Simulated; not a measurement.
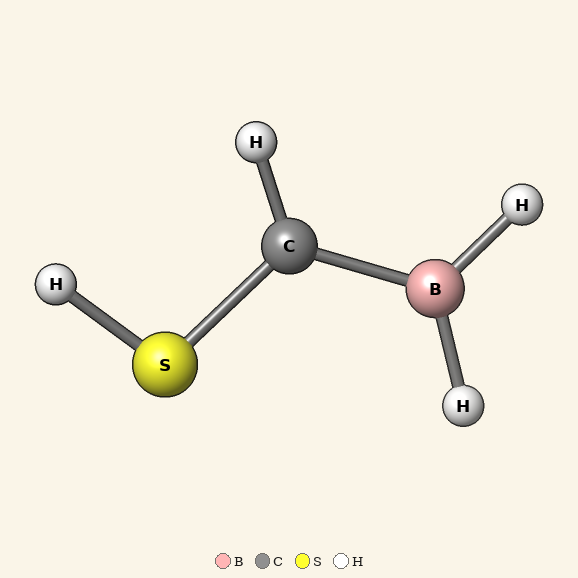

Charge 0, doublet. Computed geometry: PBE0-D4/def2-TZVP optimisation. No frequency run is at hand to confirm it as a minimum. Method: UKS r2SCAN-D4/def2-TZVPP.

What does the calculation give?

The species is CH₄BS (`B[CH]S`).
- ⟨S²⟩ of the determinant: 0.756
- dispersion correction: −2.5 kJ/mol

Run time: the r2SCAN-D4/def2-TZVPP run behind this (7 atoms in its input) took 6 s on 2 threads of Arm Neoverse V1. The host was shared, so the time is rough. The program was a development build.
